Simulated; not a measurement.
# PdRuPt3: from a guess to a relaxed structure, part 2 of 3

Aim: relax a trial structure of PdRuPt3 and see where it ends.

DFT PBE, scalar-relativistic, plane waves, PAW. The steps go on from the part before.

## 3. Coarse relaxation

File input.yaml:

```yaml
crystal:
  lattice:
    - [4.20660503, 0.0, 0.0]
    - [0.0, 4.20660503, 0.0]
    - [0.0, 0.0, 4.20660503]
  atoms:
    - { symbol: Ru, position: [0.0, 0.0, 0.0] }
    - { symbol: Pd, position: [0.5, 0.5, 0.5] }
    - { symbol: Pt, position: [0.0, 0.5, 0.5] }
    - { symbol: Pt, position: [0.5, 0.0, 0.5] }
    - { symbol: Pt, position: [0.5, 0.5, 0.0] }
basis:
  ecutwfc: 420
kpoints:
  mp_grid: { grid: [4, 4, 4] }
hamiltonian:
  xc: pbe
scf:
  occupations: { method: gaussian, width: 0.1 }
  lower_state_search: "off"
output:
  forces: true
  stress: true
  eigenvalues: true
relax:
  adjacent_minimum: "off"
  f_tol: 0.04
  max_steps: 70
  cell: { stress_tol: 0.4 }
```

Started as:

```
$ dft run input.yaml --threads 1 --pin off --max-ram 2560MiB --backend cpu --events-out ev --progress --plain --runs-dir out
```

The log of the run:

```text
Warning: RAYON_NUM_THREADS=1 ignored (pool sized by the plan → 1); use --threads N
Engine: dft, x86_64-unknown-linux-gnu
Pseudopotentials: kind: paw
Pseudopotential: Ru, paw, valence charge 16, recommended cutoff 420 eV (normal), Ru.paw
Pseudopotential: Pd, paw, valence charge 18, recommended cutoff 420 eV (normal), Pd.paw
Pseudopotential: Pt, paw, valence charge 18, recommended cutoff 420 eV (normal), Pt.paw
Functional definition: PBE
  parameter kappa = 0.804
  parameter beta = 0.06672455060314922
  exchange = pbe_x(kappa = kappa, mu = beta*pi^2/3)
  correlation = pbe_c(beta = beta)
Crystal: 5 atoms, lattice volume = 74.438 Å³
Basis set: ecut = 420 eV, 1419 PW (Γ), exchange–correlation on 60×60×60 points (8 copies of the dense FFT grid, shifted against one another)
Bands: 53, of which v1, the nominal top of the filled ones, is band 44 counted from 1 (43 counted from 0)
Symmetry: 48 space group operations
Space group: Pm-3m (ITA 221), of the structure as read, at distance tolerance 4.2e-5 Å
k-points: 10 of 64
Non-local potential: Ru, projectors of the file, l = 0: 3, l = 1: 2, l = 2: 2, l = 3: 1
Non-local potential: Pd, projectors of the file, l = 0: 2, l = 1: 2, l = 2: 2, l = 3: 1
Non-local potential: Pt, projectors of the file, l = 0: 3, l = 1: 2, l = 2: 2, l = 3: 1
PAW form: soft (Blöchl's): semilocal exchange-correlation on the pseudo side does not see the compensation charge
PAW one-centre angular grid: Ru, 590 points (default); XC on 64 Gauss nodes
PAW one-centre angular grid: Pd, 590 points (default); XC on 64 Gauss nodes
PAW one-centre angular grid: Pt, 590 points (default); XC on 64 Gauss nodes
Initial density: superposition of atomic densities (neutral atoms: chi_scale 0, normalization atom), corrected by the library's trained network
Initial wavefunctions: pseudopotential atomic-orbital guess
Functional: x = pbe(κ = 0.804, μ = 0.2195149727645171), c = pbe(β = 0.06672455060314922)
SCF iter   1: F=—  HF=-50403.898289 eV  |F-HF|=—  |Δ(HF+E_count)|=         —  Δρ=2.39e-2  dr2=6.05e-1  ethr=1.77e-3  ⟨swp⟩=6.2  Hψ=1871  notcnv=0  defer=3
preconditioner: auto → Kerker (q_TF=auto, 2.805 Å⁻¹)  [metal: Δε(μ)=0.016 eV  Ē_g=8.269 eV  σ=0.100 eV  W_gap=0.09  n_scr=26 (ndim 8)  ℏωp=29.8 eV  f_vac=0.000  D(μ)=7.93/eV (n_scr^D=92)]
SCF iter   2: F=—  HF=-50403.867769 eV  |F-HF|=—  |Δ(HF+E_count)|=   3.05e-2  Δρ=1.19e-2  dr2=1.38e-1  ethr=6.88e-4  ⟨swp⟩=1.0  Hψ=610  notcnv=0  defer=4
SCF iter   3: F=—  HF=-50403.857964 eV  |F-HF|=—  |Δ(HF+E_count)|=   9.81e-3  Δρ=1.29e-3  dr2=1.05e-3  ethr=1.56e-4  ⟨swp⟩=1.0  Hψ=509  notcnv=0  defer=4
SCF iter   4: F=—  HF=-50403.857912 eV  |F-HF|=—  |Δ(HF+E_count)|=   5.17e-5  Δρ=3.04e-4  dr2=1.19e-4  ethr=1.20e-6  ⟨swp⟩=2.3  Hψ=859  notcnv=0  defer=4
SCF iter   5: F=—  HF=-50403.857911 eV  |F-HF|=—  |Δ(HF+E_count)|=   8.29e-7  Δρ=1.23e-4  dr2=1.89e-5  ethr=1.36e-7  ⟨swp⟩=1.1  Hψ=510  notcnv=0  defer=4
SCF iter   6: F=—  HF=-50403.858028 eV  |F-HF|=—  |Δ(HF+E_count)|=   1.16e-4  Δρ=4.27e-5  dr2=2.29e-6  ethr=2.15e-8  ⟨swp⟩=2.0  Hψ=587  notcnv=0  defer=4
SCF iter   7: F=—  HF=-50403.858028 eV  |F-HF|=—  |Δ(HF+E_count)|=   5.93e-8  Δρ=1.13e-5  dr2=1.86e-7  ethr=2.60e-9  ⟨swp⟩=1.0  Hψ=509  notcnv=0  defer=4
SCF iter   8: F=-50403.858028 eV  HF=-50403.858028 eV  |F-HF|=1.86e-9  |Δ(HF+E_count)|=   3.90e-9  Δρ=1.92e-6  dr2=4.15e-9  ethr=1.14e-10  ⟨swp⟩=8.4  Hψ=1720  notcnv=0
SCF 1 converged in 8 iterations: F = -50403.858028 eV  dr2 = 4.15e-9
relax step   1: F+E_penalty+E_count = -50403.85802761 eV  Δ(F+E_penalty+E_count) = +0.000e0 eV  max|allowed force component| = 6.122e-29 eV/Å  Δτ_max = 0.0000 Å  P = +101.639 GPa  Ω = 74.438 Å³  (8 SCF iters, dr2 threshold 1.00e-7 eV, accepted)
Crystal: 5 atoms, lattice volume = 85.864 Å³
Basis set: ecut = 420 eV, 1743 PW (Γ), exchange–correlation on 60×60×60 points (8 copies of the dense FFT grid, shifted against one another)
Initial density: handed on by an earlier stage of this run
Initial wavefunctions: those handed on with the density
SCF iter   1: F=—  HF=-50408.924301 eV  |F-HF|=—  |Δ(HF+E_count)|=         —  Δρ=3.69e-2  dr2=3.53e0  ethr=3.10e-3  ⟨swp⟩=5.6  Hψ=1977  notcnv=0  defer=1
preconditioner: auto → Kerker (q_TF=auto, 2.739 Å⁻¹)  [metal: Δε(μ)=0.069 eV  Ē_g=7.206 eV  σ=0.100 eV  W_gap=0.37  n_scr=26 (ndim 8)  ℏωp=27.8 eV  f_vac=0.000  D(μ)=6.03/eV (n_scr^D=80)]
SCF iter   2: F=—  HF=-50408.785100 eV  |F-HF|=—  |Δ(HF+E_count)|=   1.39e-1  Δρ=1.47e-2  dr2=6.17e-1  ethr=3.10e-3  ⟨swp⟩=1.0  Hψ=610  notcnv=0
SCF iter   3: F=—  HF=-50408.742103 eV  |F-HF|=—  |Δ(HF+E_count)|=   4.30e-2  Δρ=3.79e-3  dr2=1.35e-2  ethr=7.02e-4  ⟨swp⟩=1.0  Hψ=509  notcnv=0  defer=4
SCF iter   4: F=—  HF=-50408.738155 eV  |F-HF|=—  |Δ(HF+E_count)|=   3.95e-3  Δρ=9.94e-4  dr2=2.41e-3  ethr=1.53e-5  ⟨swp⟩=2.2  Hψ=720  notcnv=0  defer=4
SCF iter   5: F=—  HF=-50408.737895 eV  |F-HF|=—  |Δ(HF+E_count)|=   2.60e-4  Δρ=3.07e-4  dr2=1.01e-4  ethr=2.73e-6  ⟨swp⟩=1.1  Hψ=516  notcnv=0  defer=4
SCF iter   6: F=—  HF=-50408.737950 eV  |F-HF|=—  |Δ(HF+E_count)|=   5.57e-5  Δρ=1.30e-4  dr2=2.79e-5  ethr=1.15e-7  ⟨swp⟩=2.1  Hψ=711  notcnv=0  defer=4
SCF iter   7: F=—  HF=-50408.737951 eV  |F-HF|=—  |Δ(HF+E_count)|=   6.99e-7  Δρ=6.56e-5  dr2=6.47e-6  ethr=3.17e-8  ⟨swp⟩=1.0  Hψ=509  notcnv=0  defer=4
SCF iter   8: F=-50408.737951 eV  HF=-50408.737951 eV  |F-HF|=9.03e-8  |Δ(HF+E_count)|=   2.56e-7  Δρ=1.05e-5  dr2=1.25e-7  ethr=5.68e-10  ⟨swp⟩=7.6  Hψ=2097  notcnv=0
SCF 2 converged in 8 iterations: F = -50408.737951 eV  dr2 = 1.25e-7
relax step   2: F+E_penalty+E_count = -50408.73795084 eV  Δ(F+E_penalty+E_count) = -4.880e0 eV  max|allowed force component| = 1.931e-29 eV/Å  Δτ_max = 0.0000 Å  P = +42.328 GPa  Ω = 85.864 Å³  energy of the carried Pulay correction = -8.373e-3 eV  (8 SCF iters, dr2 threshold 5.00e-7 eV, accepted)
Crystal: 5 atoms, lattice volume = 96.387 Å³
Basis set: ecut = 420 eV, 1863 PW (Γ), exchange–correlation on 60×60×60 points (8 copies of the dense FFT grid, shifted against one another)
SCF iter   1: F=—  HF=-50410.612954 eV  |F-HF|=—  |Δ(HF+E_count)|=         —  Δρ=3.19e-2  dr2=3.01e0  ethr=3.10e-3  ⟨swp⟩=4.8  Hψ=1577  notcnv=0  defer=1
preconditioner: auto → Kerker (q_TF=auto, 2.687 Å⁻¹)  [metal: Δε(μ)=0.077 eV  Ē_g=6.345 eV  σ=0.100 eV  W_gap=0.41  n_scr=26 (ndim 8)  ℏωp=26.2 eV  f_vac=0.000  D(μ)=9.72/eV (n_scr^D=122)]
SCF iter   2: F=—  HF=-50410.509481 eV  |F-HF|=—  |Δ(HF+E_count)|=   1.03e-1  Δρ=1.16e-2  dr2=4.55e-1  ethr=3.10e-3  ⟨swp⟩=1.0  Hψ=610  notcnv=0  defer=1
SCF iter   3: F=—  HF=-50410.482073 eV  |F-HF|=—  |Δ(HF+E_count)|=   2.74e-2  Δρ=3.62e-3  dr2=1.12e-2  ethr=5.17e-4  ⟨swp⟩=1.0  Hψ=507  notcnv=0  defer=3
SCF iter   4: F=—  HF=-50410.479299 eV  |F-HF|=—  |Δ(HF+E_count)|=   2.77e-3  Δρ=1.61e-3  dr2=5.83e-3  ethr=1.27e-5  ⟨swp⟩=2.7  Hψ=899  notcnv=0  defer=3
SCF iter   5: F=—  HF=-50410.479076 eV  |F-HF|=—  |Δ(HF+E_count)|=   2.23e-4  Δρ=9.55e-4  dr2=1.42e-3  ethr=6.63e-6  ⟨swp⟩=1.0  Hψ=507  notcnv=0  defer=3
SCF iter   6: F=—  HF=-50410.479025 eV  |F-HF|=—  |Δ(HF+E_count)|=   5.16e-5  Δρ=1.71e-4  dr2=4.82e-5  ethr=1.62e-6  ⟨swp⟩=1.3  Hψ=511  notcnv=0  defer=3
SCF iter   7: F=—  HF=-50410.478937 eV  |F-HF|=—  |Δ(HF+E_count)|=   8.72e-5  Δρ=4.31e-5  dr2=2.84e-6  ethr=5.48e-8  ⟨swp⟩=1.5  Hψ=551  notcnv=0  defer=3
SCF iter   8: F=-50410.478938 eV  HF=-50410.478938 eV  |F-HF|=1.91e-7  |Δ(HF+E_count)|=   4.09e-7  Δρ=1.48e-5  dr2=3.30e-7  ethr=5.68e-10  ⟨swp⟩=8.4  Hψ=2034  notcnv=0
SCF 3 converged in 8 iterations: F = -50410.478938 eV  dr2 = 3.30e-7
relax step   3: F+E_penalty+E_count = -50410.47893758 eV  Δ(F+E_penalty+E_count) = -1.741e0 eV  max|allowed force component| = 1.132e-29 eV/Å  Δτ_max = 0.0000 Å  P = +13.617 GPa  Ω = 96.387 Å³  energy of the carried Pulay correction = -1.510e-2 eV  (8 SCF iters, dr2 threshold 5.00e-7 eV, accepted)
[... 13 lines left out ...]
relax step   4: F+E_penalty+E_count = -50410.79296092 eV  Δ(F+E_penalty+E_count) = -3.140e-1 eV  max|allowed force component| = 1.853e-29 eV/Å  Δτ_max = 0.0000 Å  P = -0.192 GPa  Ω = 104.486 Å³  energy of the carried Pulay correction = -1.975e-2 eV  (8 SCF iters, dr2 threshold 5.00e-7 eV, accepted)
[... 12 lines left out ...]
relax step   5: F+E_penalty+E_count = -50410.90147827 eV  Δ(F+E_penalty+E_count) = -1.085e-1 eV  max|allowed force component| = 1.541e-29 eV/Å  Δτ_max = 0.0000 Å  P = +2.023 GPa  Ω = 104.486 Å³  stress off target by 2.02e0 GPa  SCF on the basis re-selected at this cell (its energy is not comparable with the rows above)  (7 SCF iters)
[... 12 lines left out ...]
relax step   6: F+E_penalty+E_count = -50410.91187314 eV  Δ(F+E_penalty+E_count) = -1.039e-2 eV  max|allowed force component| = 3.455e-29 eV/Å  Δτ_max = 0.0000 Å  P = +0.286 GPa  Ω = 106.028 Å³  energy of the carried Pulay correction = -5.840e-4 eV  (6 SCF iters, dr2 threshold 5.00e-7 eV, accepted)
iter 1 solved again at ethr=1.27e-7 eV; its pass at ethr=3.10e-3 eV (dr2=1.12e-4 eV) is discarded
SCF iter   1: F=—  HF=-50410.912285 eV  |F-HF|=—  |Δ(HF+E_count)|=         —  Δρ=9.44e-5  dr2=4.95e-7  ethr=1.27e-7  ⟨swp⟩=3.1  Hψ=3160  notcnv=0
preconditioner: auto → Kerker (q_TF=auto, 2.645 Å⁻¹)  [metal: Δε(μ)=0.029 eV  Ē_g=5.639 eV  σ=0.100 eV  W_gap=0.16  n_scr=26 (ndim 8)  ℏωp=25.0 eV  f_vac=0.000  D(μ)=13.80/eV (n_scr^D=202)]
SCF iter   2: F=—  HF=-50410.912252 eV  |F-HF|=—  |Δ(HF+E_count)|=   3.27e-5  Δρ=4.82e-5  dr2=1.66e-7  ethr=5.62e-10  ⟨swp⟩=2.0  Hψ=935  notcnv=0
SCF iter   3: F=—  HF=-50410.912267 eV  |F-HF|=—  |Δ(HF+E_count)|=   1.53e-5  Δρ=3.24e-6  dr2=1.48e-8  ethr=1.89e-10  ⟨swp⟩=2.0  Hψ=966  notcnv=0
SCF iter   4: F=—  HF=-50410.912267 eV  |F-HF|=—  |Δ(HF+E_count)|=   4.23e-9  Δρ=1.63e-6  dr2=3.44e-9  ethr=1.68e-11  ⟨swp⟩=1.7  Hψ=546  notcnv=0
iter 5 did not close the SCF: its close was put off for the readings that it lacked (scf_convergence_deferred on its scf_iter line)
SCF iter   5: F=-50410.912267 eV  HF=-50410.912267 eV  |F-HF|=1.53e-10  |Δ(HF+E_count)|=   3.16e-9  Δρ=5.08e-7  dr2=2.24e-10  ethr=3.91e-12  ⟨swp⟩=1.9  Hψ=637  notcnv=0
SCF iter   6: F=-50410.912267 eV  HF=-50410.912267 eV  |F-HF|=7.28e-12  |Δ(HF+E_count)|=  2.62e-10  Δρ=1.75e-7  dr2=1.21e-11  ethr=1.00e-12  ⟨swp⟩=2.0  Hψ=1410  notcnv=0
SCF 7 converged in 6 iterations: F = -50410.912267 eV  dr2 = 1.21e-11
relax step   7: F+E_penalty+E_count = -50410.91226740 eV  Δ(F+E_penalty+E_count) = -3.943e-4 eV  max|allowed force component| = 3.245e-29 eV/Å  Δτ_max = 0.0000 Å  P = +0.275 GPa  Ω = 106.028 Å³  stress off target by 2.75e-1 GPa  SCF on the basis re-selected at this cell (its energy is not comparable with the rows above)  (6 SCF iters)
basis re-selected at this cell: Δ(F+E_penalty+E_count) = -3.943e-4 eV, ΔP = -0.010 GPa vs the last step (what re-selecting the basis moved, of the pressure what is left beyond the Pulay correction that the steps carried, after the strain that the cell walked since its last selection, with what the two solves' SCF thresholds leave and, on support functions, any second-order correction that the steps lacked; it is no measure of the basis error at this ecutwfc). This SCF's stress stands 2.75e-1 GPa from its target on what of the cell is left free (relax.cell.stress_tol is 4.00e-1 GPa) and its largest allowed force component is 3.24e-29 eV/Å (relax.f_tol is 4.00e-2 eV/Å): within both
SCF converged after 6 iterations
Free energy (F): -50410.912267 eV
Harris-Foulkes:  -50410.912267 eV  (|F-HF|=7.28e-12)
Internal energy: -50410.843250 eV  (E = F + TS)
E sigma→0 (E₀):  -50410.877758 eV
Entropy (-TS):   -0.069018 eV (-13.804 meV/atom)
Fermi energy:    13.900162 eV
--- Per-component energies (eV) ---
  E_band       = -1282.357974
  E_kinetic    = 2936.325164
  E_local      = -11114.118898  (includes V_loc(G=0)·N_el)
  E_nonlocal   = 1170.681461
  E_hartree    = 4246.805102
  E_xc         = -1134.120025
  E_vxc        = -1344.771391  (∫ρ·V_xc dr)
  E_paw        = -35577.732823  (= ΣΔE_a)
  E_vpaw       = -1424.085050  (= ΣTr[D̂ρ^β])
  E_aug_tail   = 0.000565  (compensation charges beyond the density's cutoff)
  E_ewald      = -10938.683795
  E_smearing   = -0.069018  (= −TS)
  E_closure    = 0.000000  (closes the sum)
  Σ components = -50410.912267   (vs F -50410.912267, Δ=0.00e0)
--- Forces (eV/Å), atoms counted from 1 ---
  atom   1  Ru    -0.00000000     0.00000000    -0.00000000
  atom   2  Pd     0.00000000    -0.00000000    -0.00000000
  atom   3  Pt    -0.00000000    -0.00000000     0.00000000
  atom   4  Pt    -0.00000000    -0.00000000     0.00000000
  atom   5  Pt    -0.00000000     0.00000000     0.00000000
  max |Σ_I F_I| component: 4.81e-29 eV/Å
--- Stress (GPa, compression-positive) ---
        0.275498       0.000000       0.000000
        0.000000       0.275498       0.000000
        0.000000       0.000000       0.275498
  P = ⅓ Tr σ = 0.2755 GPa (2.755 kbar)
--- Band table (eV; the first three rows and the last of 10) ---
  k-point 0: bands = ["-83.5968", "-83.5946", "-83.5946", "-71.2962", "-57.9707", "-38.4232", "-38.4232", "-38.4232", "-37.6717", "-37.6717", "-37.6717", "-37.6645", "-37.6645", "-37.6645", "-36.8444", "-36.8444", "-36.8444", "-27.9472", "-27.9472", "-27.9472", "6.8006", "7.3237", "7.3237", "8.1792", "8.1792", "8.1792", "9.7603", "10.8004", "10.8004", "11.8710", "11.8710", "11.8710", "13.1077", "13.1077", "13.1077", "13.4298", "13.6820", "13.6820", "13.8756", "13.8756", "13.8756", "14.3714", "14.3714", "14.3714", "15.0066", "15.0066", "15.4107", "15.4107", "15.4107", "19.5456", "19.8129", "19.8129", "22.1573"]
  k-point 1: bands = ["-83.5965", "-83.5948", "-83.5946", "-71.2965", "-57.9707", "-38.4225", "-38.4225", "-38.3267", "-37.6746", "-37.6703", "-37.6703", "-37.6651", "-37.6651", "-37.6645", "-36.9506", "-36.8460", "-36.8460", "-27.9475", "-27.9472", "-27.9472", "7.0833", "7.3377", "8.0167", "8.2152", "8.4891", "8.4891", "10.0614", "10.8655", "11.1105", "11.7919", "12.0266", "12.0266", "12.2022", "12.2022", "13.0431", "13.1081", "13.1790", "13.5779", "13.5779", "13.7254", "13.7930", "13.9079", "13.9346", "13.9346", "14.2901", "14.3320", "14.6976", "16.8448", "16.8448", "18.8871", "19.7448", "21.2958", "21.2958"]
  k-point 2: bands = ["-83.5961", "-83.5953", "-83.5946", "-71.2968", "-57.9707", "-38.4218", "-38.4218", "-38.2113", "-37.6802", "-37.6681", "-37.6681", "-37.6667", "-37.6667", "-37.6646", "-37.0730", "-36.8477", "-36.8477", "-27.9477", "-27.9473", "-27.9473", "7.2548", "7.3514", "8.2526", "8.9305", "8.9305", "9.9850", "10.0736", "11.0747", "11.1334", "11.2933", "11.2933", "11.6110", "11.7120", "12.2923", "12.2923", "12.7035", "12.7176", "13.1085", "13.3336", "13.3336", "13.6383", "13.6383", "13.6725", "13.7863", "13.9479", "14.2853", "14.4072", "18.4570", "18.4570", "18.4603", "19.6819", "19.8431", "19.8431"]
  k-point 9: bands = ["-83.5952", "-83.5952", "-83.5952", "-71.2981", "-57.9707", "-38.2330", "-38.2004", "-38.2004", "-37.6810", "-37.6810", "-37.6810", "-37.6525", "-37.6525", "-37.6525", "-37.0853", "-37.0853", "-37.0853", "-27.9475", "-27.9475", "-27.9475", "9.5488", "9.5488", "9.5488", "10.0634", "10.0634", "10.0634", "10.0920", "10.0920", "10.6205", "11.3834", "11.3834", "11.3834", "11.5730", "11.5730", "11.5730", "12.3854", "12.3854", "12.4624", "13.1785", "13.1785", "13.1785", "13.5052", "13.5052", "13.5052", "14.0930", "14.0930", "15.5419", "15.5419", "15.5419", "15.8867", "15.8867", "15.8867", "18.0965"]
--- Relaxed structure (5 steps of the walk, 5 accepted, 2 SCFs on fresh bases) ---
  F+E_penalty+E_count = -50410.91226740 eV   max|allowed force component| = 3.245e-29 eV/Å   (the final SCF, on the basis selected at the relaxed cell)
  cell:  # Å, volume = 106.0284 Å³
    - [4.733046009941546, -3.450624483693797e-33, 1.925929944387236e-34]
    - [-2.4234618466872716e-33, 4.733046009941546, 0.0]
    - [2.246918268451775e-33, 0.0, 4.733046009941546]
  atoms:
    - { symbol: Ru, position: [1.1243181386564671e-35, -1.3711196808517067e-37, -1.5499613787908686e-37] }
    - { symbol: Pd, position: [0.5, 0.5, 0.5] }
    - { symbol: Pt, position: [-4.494887998630927e-36, 0.5, 0.5] }
    - { symbol: Pt, position: [0.5, 3.994131245386491e-37, 0.5] }
    - { symbol: Pt, position: [0.5, 0.5, 2.3845559659293314e-38] }
```

Wall time 39 s (1 thread of Intel Xeon at 2.50GHz (Skylake/Cascade Lake), shared host); peak memory 0.43 GiB.

Step by step:

```csv
step,E - E(step 1) (eV/cell),largest force component (eV/Å),pressure (GPa),volume (Å³)
1,0.0000,0.0000,101.64,74.44
2,-4.8799,0.0000,42.33,85.86
3,-6.6209,0.0000,13.62,96.39
4,-6.9349,0.0000,-0.19,104.49
5,-7.0434,0.0000,2.02,104.49
6,-7.0538,0.0000,0.29,106.03
7,-7.0542,0.0000,0.28,106.03
```

Step 1 is the start. Steps 5, 7 each repeat the geometry before them on a plane-wave basis chosen anew, so the energy can jump there without any move.

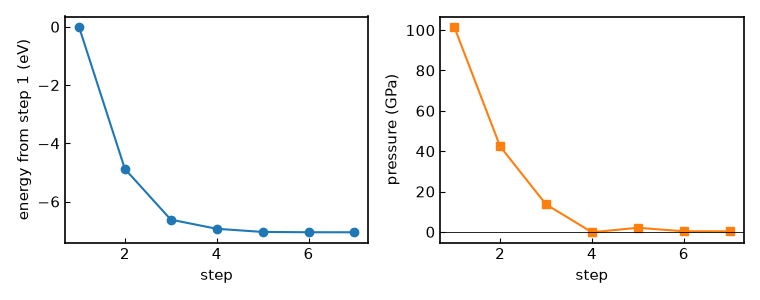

Energy and pressure along the relaxation.

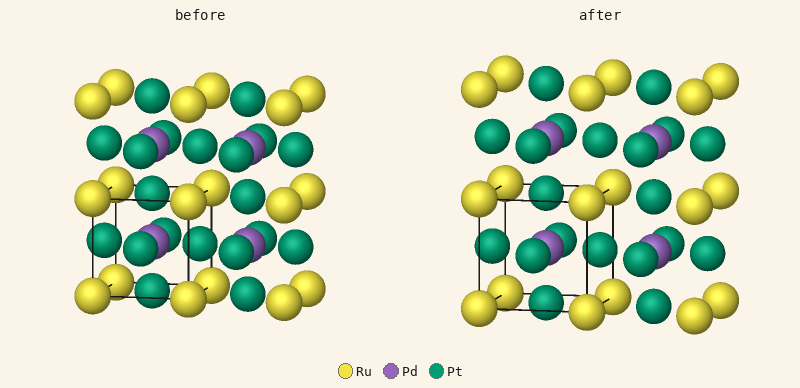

The structure before (left) and after (right) the relaxation, drawn at the same scale.

|  | before | after | change |
| --- | --- | --- | --- |
| a (Å) | 4.207 | 4.733 | +12.5 % |
| b (Å) | 4.207 | 4.733 | +12.5 % |
| c (Å) | 4.207 | 4.733 | +12.5 % |
| volume (Å³/atom) | 14.89 | 21.21 | +42.4 % |
| shortest distance (Å) | 2.103 | 2.367 | +12.5 % |
| space group (0.01 Å) | Pm-3m | Pm-3m | same |

The run keeps the 48 symmetry operations of the start, so it could not have lowered the symmetry.

## 4. Spin check on a coarse mesh

File input.yaml:

```yaml
crystal:
  lattice:
    - [4.7330460099, 0.0, 0.0]
    - [0.0, 4.7330460099, 0.0]
    - [0.0, 0.0, 4.7330460099]
  atoms:
    - { symbol: Ru, position: [0.0, 0.0, 0.0], spin: 1.0 }
    - { symbol: Pd, position: [0.5, 0.5, 0.5], spin: 1.0 }
    - { symbol: Pt, position: [0.0, 0.5, 0.5] }
    - { symbol: Pt, position: [0.5, 0.0, 0.5] }
    - { symbol: Pt, position: [0.5, 0.5, 0.0] }
basis:
  ecutwfc: 420
kpoints:
  mp_grid: { grid: [4, 4, 4] }
hamiltonian:
  xc: pbe
scf:
  occupations: { method: gaussian, width: 0.1 }
  lower_state_search: "off"
output:
  forces: true
  stress: true
  eigenvalues: true
  populations: true
magnetization:
  spin_polarized: true
```

Started as:

```
$ dft run input.yaml --threads 1 --pin off --max-ram 2560MiB --backend cpu --events-out ev --progress --plain --runs-dir out
```

The log of the run (excerpt; [...] marks lines left out):

```text
[...]
SCF converged after 23 iterations
Magnetization: 3.6514 μB (45.8257 up, 42.1743 down)
Absolute magnetization: 3.7884 μB (∫|ρ↑−ρ↓|, with the PAW one-centre terms)
Spin contamination: 0.1383 ħ² per cell (⟨S²⟩ above its minimum at these occupations)
[...]
        0.000000       3.262529       0.000000
        0.000000       0.000000       3.262529
  P = ⅓ Tr σ = 3.2625 GPa (32.625 kbar)
--- Band table (eV; the first three rows and the last of 20) ---
[...]
--- Löwdin populations: 5 sites ---
  site symbol       q [e]    m [muB]
     0     Ru     15.6912     2.8142
     1     Pd     17.0592     0.1802
     2     Pt     18.1939     0.2274
     3     Pt     18.1939     0.2274
     4     Pt     18.1939     0.2274
  spilling = 0.007591 (of n_electrons = 88.000000)
```

Wall time 22 s (1 thread of Intel Xeon at 2.50GHz (Skylake/Cascade Lake), shared host); peak memory 0.44 GiB.

By site:

| atom | moment in the atom's sphere (μB) | Löwdin electrons |
| --- | --- | --- |
| Ru1 | 2.77 | 15.69 |
| Pd2 | 0.18 | 17.06 |
| Pt3 | 0.22 | 18.19 |
| Pt4 | 0.22 | 18.19 |
| Pt5 | 0.22 | 18.19 |

The Löwdin counts miss 0.67 of the 88 electrons, which the atomic orbitals do not span, so they are no charges.

The same cell is solved with trial moments on Pd and Ru. The largest site moment that stays is 2.77 μB and the cell's total 3.65 μB. The workflow keeps spin only above 0.25 μB on a site, so spin is kept from here on.

(Continued in part 3 of 3.)
